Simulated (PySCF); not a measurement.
## Run report: C3H7FOSSi2, NMR shielding calculation

The run: NMR shielding calculation of C3H7FOSSi2. Method and program: GIAO PBE/cc-pVDZ NMR shielding, non-relativistic, gas phase (PySCF 2.14.0).

Some settings of this run were made unusual or wrong on purpose. The geometry comes from this level: GFN2-xTB. Figures and captions count atoms from 1; the log counts them from 0 in places.

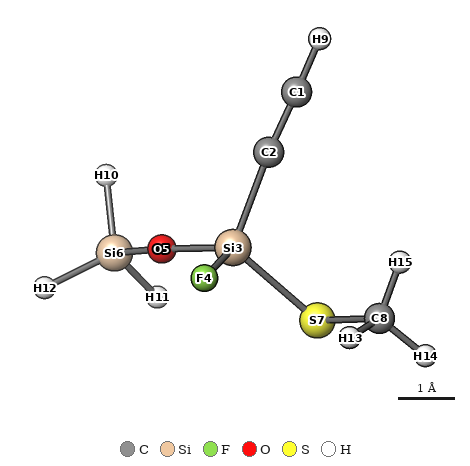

**Figure 1.** The structure (ball-and-stick view, seen at a tilt; atoms are numbered from 1 in the order of the input).

**Input file**
```
{"job": {"kind": "nmr", "xc": "PBE", "basis": "cc-pVDZ", "pop": true, "grid": 0, "scf": {"max_cycle": 93}}, "charge": 0, "multiplicity": 1}
C      0.386143     2.651425     1.024269
C      0.174370     1.503107     0.740108
Si    -0.049368    -0.250359     0.209439
F      0.459014    -1.185553     1.415857
O     -1.584664    -0.624362    -0.013660
Si    -3.005219    -0.799190    -0.794653
S      1.093604    -0.702184    -1.530266
C      2.762538    -0.463387    -0.833064
H      0.550470     3.655595     1.291553
H     -3.708504     0.463723    -0.586236
H     -2.712008    -1.046898    -2.202753
H     -3.625768    -1.931436    -0.116328
H      2.903942    -1.132846     0.009022
H      3.470661    -0.699236    -1.620043
H      2.880376     0.569592    -0.520813
```

The first line tells a small driver script what to run in PySCF; the rest is the geometry in Å.

Hardware: 1 CPU thread, shared host.

Command:
```bash
OMP_NUM_THREADS=1 python <driver script> task.json out
```

**Output**
```
final grid: 14648 points
cycle   1  E = -1269.8042087328  dE =  9.599e-01  |g| = 1.055e+00  |ddm| = 7.853e+00
cycle   2  E = -1269.0632981572  dE =  7.409e-01  |g| = 2.199e+00  |ddm| = 4.487e+00
cycle   3  E = -1270.0001893648  dE = -9.369e-01  |g| = 3.201e-01  |ddm| = 2.957e+00
cycle   4  E = -1270.0234206378  dE = -2.323e-02  |g| = 1.360e-01  |ddm| = 7.373e-01
cycle   5  E = -1270.0239889968  dE = -5.684e-04  |g| = 1.271e-01  |ddm| = 3.111e-01
cycle   6  E = -1270.0280414241  dE = -4.052e-03  |g| = 2.634e-02  |ddm| = 1.645e-01
cycle   7  E = -1270.0282114798  dE = -1.701e-04  |g| = 6.693e-03  |ddm| = 4.314e-02
cycle   8  E = -1270.0282209798  dE = -9.500e-06  |g| = 1.975e-03  |ddm| = 1.194e-02
cycle   9  E = -1270.0282219437  dE = -9.639e-07  |g| = 5.369e-04  |ddm| = 4.076e-03
cycle  10  E = -1270.0282220153  dE = -7.155e-08  |g| = 1.585e-04  |ddm| = 1.112e-03
cycle  11  E = -1270.0282220193  dE = -3.998e-09  |g| = 1.003e-04  |ddm| = 4.429e-04
cycle  12  E = -1270.0282220218  dE = -2.497e-09  |g| = 1.607e-05  |ddm| = 2.199e-04
cycle  13  E = -1270.0282220218  dE = -1.774e-11  |g| = 1.382e-05  |ddm| = 5.463e-05
converged SCF energy = -1270.0282220218

GIAO shielding tensors (ppm)
atom      isotropic    diamagn.    paramagn.     s11        s22        s33       span
  0 C      107.340     260.278    -152.938     31.758     40.964    249.298    217.540
  1 C      117.639     258.373    -140.734     28.796     36.924    287.197    258.400
  2 Si     446.079     889.135    -443.056    415.794    446.059    476.384     60.590
  3 F      297.919     467.282    -169.363    259.239    278.254    356.264     97.026
  4 O      280.383     385.625    -105.242    236.735    283.092    321.323     84.588
  5 Si     437.923     883.098    -445.175    404.344    409.433    499.992     95.648
  6 S      648.199    1060.441    -412.242    579.869    607.510    757.216    177.347
  7 C      182.715     247.329     -64.614    173.230    173.576    201.339     28.109
  8 H       29.843      34.138      -4.295     24.784     25.121     39.624     14.840
  9 H       26.223      29.478      -3.255     22.124     24.962     31.582      9.458
 10 H       26.320      29.929      -3.609     22.070     25.776     31.114      9.043
 11 H       26.257      28.850      -2.593     22.228     24.449     32.094      9.866
 12 H       29.403      29.904      -0.501     23.502     27.992     36.714     13.212
 13 H       29.803      28.406       1.397     24.357     26.966     38.087     13.730
 14 H       29.446      30.628      -1.182     23.665     28.420     36.254     12.590
```

**Outcome**

| quantity | value |
| --- | --- |
| outcome | converged |
| total energy | −1270.028222 hartree |
| HOMO | −5.76 eV |
| LUMO | −1.27 eV |
| dipole moment | 1.53 D |
| isotropic shielding, C | 107.3 to 182.7 ppm |
| isotropic shielding, Si | 437.9 to 446.1 ppm |
| isotropic shielding, F | 297.9 ppm |
| isotropic shielding, O | 280.4 ppm |
| isotropic shielding, S | 648.2 ppm |
| wall time | 16 s |
| peak memory | 0.75 GiB |

**Diagnosis**

Some settings of this run were drawn to be unusual or wrong; see grid = 0. It converged; results that depend on the unusual settings are not reference values.
